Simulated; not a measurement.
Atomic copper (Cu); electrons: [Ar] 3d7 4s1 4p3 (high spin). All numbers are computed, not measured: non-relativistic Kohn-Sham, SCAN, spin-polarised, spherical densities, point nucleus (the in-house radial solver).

Wanted: the number of electrons inside radius r (solid) and the radial density 4πr²ρ (dashed).

The count levels off at 29 electrons. Half of them lie within 0.566 bohr, 90 % within 2.06 bohr and 99 % within 4.40 bohr. The radial density has minima at 0.0790 and 0.379 bohr, where the count stands at 2.1 and 10.8; these part the shells that the density resolves.

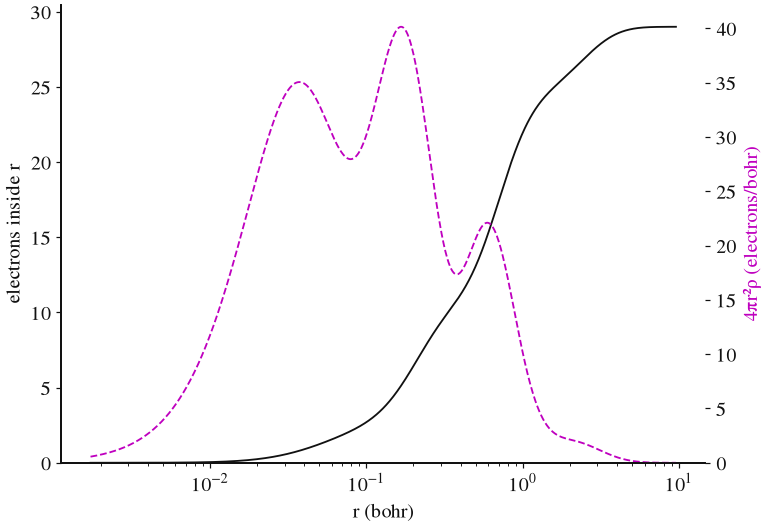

Cost: the run behind this needed 0.27 s on one thread (processor not recorded).
